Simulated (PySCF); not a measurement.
## Excited-state calculation of C₃H₇FOSi

C₃H₇FOSi, computed with TDDFT HSE06/ANO-RCC-VDZP, vertical, gas phase, core orbitals frozen in the response (PySCF 2.14.0).

The geometry comes from this level: GFN2-xTB. It belongs to a series of runs on one base structure; here: HSE06/ANO-RCC-VDZP; 1 states.

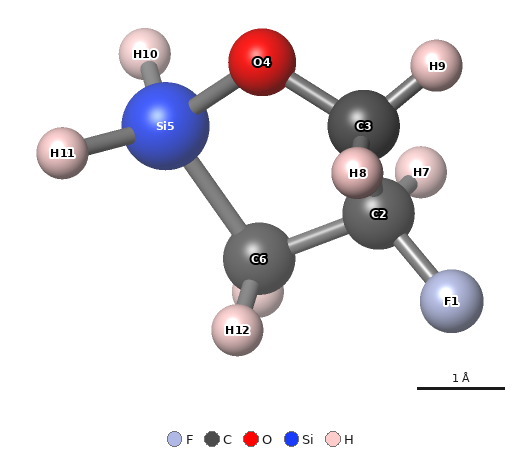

The structure as given in the input (ball-and-stick view, seen at a tilt; atoms are numbered from 1 in the order of the input).

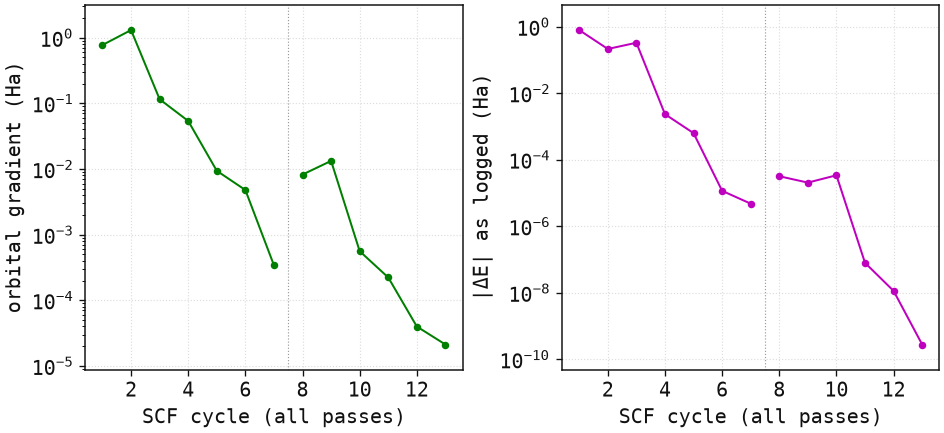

Convergence of the self-consistent field: orbital gradient and size of the energy change against the SCF cycle. The dotted line marks the change from a coarse to the final integration grid. The first 7 cycles use a coarse grid, the final grid takes over at cycle 8, and the field converges after 13 cycles in all.

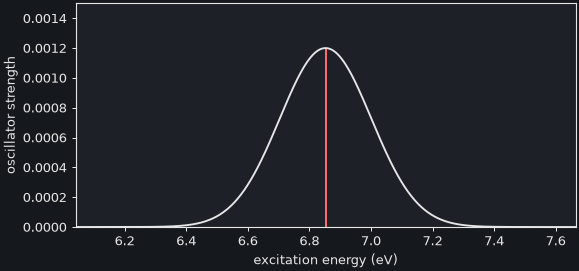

Computed excitations as sticks (degenerate states added up, dark ones marked on the axis), with a Gaussian envelope of 0.35 eV full width at half maximum, scaled to the tallest. Of the 1 states the lowest lies at 6.85 eV (f = 0.001); the strongest line is at 6.85 eV, or 181 nm (f = 0.001).

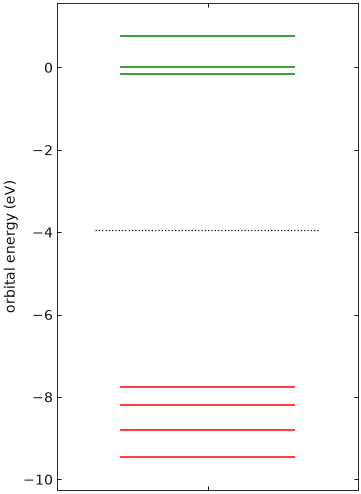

Orbital energies near the frontier; the dotted line parts filled from empty levels, and levels within 0.02 eV of each other stand side by side. Highest filled −7.75 eV, lowest empty −0.15 eV, 7.60 eV apart.

These pictures come from the run below.

Input file:
```
{"job": {"kind": "uv", "xc": "HSE06", "basis": "ANO-RCC-VDZP", "nstates": 1, "ntriplets": 5, "tda": false}, "charge": 0, "multiplicity": 1}
F     -1.848503    -1.033053    -0.967036
C     -0.938853    -0.569550    -0.038680
C     -0.981616     0.964110    -0.002975
O      0.213937     1.437318     0.553156
Si     1.485183     0.410889     0.443370
C      0.483243    -0.989594    -0.374427
H     -1.254035    -0.980627     0.927447
H     -1.090189     1.342185    -1.025957
H     -1.815205     1.334605     0.598911
H      1.944969     0.096266     1.790720
H      2.505183     0.969252    -0.435609
H      0.602648    -0.982733    -1.458000
H      0.688851    -1.998581    -0.028647
```

The first line tells a small driver script what to run in PySCF; the rest is the geometry in Å.

Launch command:
```bash
OMP_NUM_THREADS=1 python <driver script> task.json out
```

The program's output:
```
coarse grid: 11400 points
cycle   1  E = -582.5679643144  dE =  7.862e-01  |g| = 7.733e-01  |ddm| = 4.809e+00
cycle   2  E = -582.3553869587  dE =  2.126e-01  |g| = 1.304e+00  |ddm| = 1.696e+00
cycle   3  E = -582.6821430132  dE = -3.268e-01  |g| = 1.153e-01  |ddm| = 1.174e+00
cycle   4  E = -582.6844697277  dE = -2.327e-03  |g| = 5.383e-02  |ddm| = 1.596e-01
cycle   5  E = -582.6850964753  dE = -6.267e-04  |g| = 9.377e-03  |ddm| = 5.449e-02
cycle   6  E = -582.6851079916  dE = -1.152e-05  |g| = 4.783e-03  |ddm| = 1.005e-02
cycle   7  E = -582.6851127359  dE = -4.744e-06  |g| = 3.416e-04  |ddm| = 4.360e-03
final grid: 105968 points
cycle   8  E = -582.6879791332  dE = -3.167e-05  |g| = 8.224e-03  |ddm| = 3.760e-02
cycle   9  E = -582.6879587664  dE =  2.037e-05  |g| = 1.327e-02  |ddm| = 1.599e-02
cycle  10  E = -582.6879925624  dE = -3.380e-05  |g| = 5.598e-04  |ddm| = 9.882e-03
cycle  11  E = -582.6879926411  dE = -7.874e-08  |g| = 2.227e-04  |ddm| = 7.662e-04
cycle  12  E = -582.6879926524  dE = -1.129e-08  |g| = 3.988e-05  |ddm| = 2.505e-04
cycle  13  E = -582.6879926527  dE = -2.756e-10  |g| = 2.123e-05  |ddm| = 5.295e-05
converged SCF energy = -582.6879926527

Static polarisability (au): isotropic 56.639, principal 51.167 53.386 65.365

Singlet excitations
state   eV       nm        f      main configurations
  1   6.8525    180.9   0.00120   H->L 0.98

Triplet excitations (Tamm-Dancoff, eV): 6.5316 6.9220 7.1338 7.5587 7.6962
```

Results in brief:

- outcome: converged
- total energy: −582.687993 hartree
- HOMO: −7.75 eV
- LUMO: −0.15 eV
- dipole moment: 1.31 D
- mean polarisability: 56.64 a.u.
- lowest singlet excitation: 6.85 eV
- hardware: 1 CPU thread, shared host
- wall time: 42 s
- peak memory: 0.64 GiB

Remarks:

Settings chosen away from the usual ones: HSE06/ANO-RCC-VDZP; 1 states.

Hardware: one thread of Arm Neoverse V2. The machine was shared with other jobs.
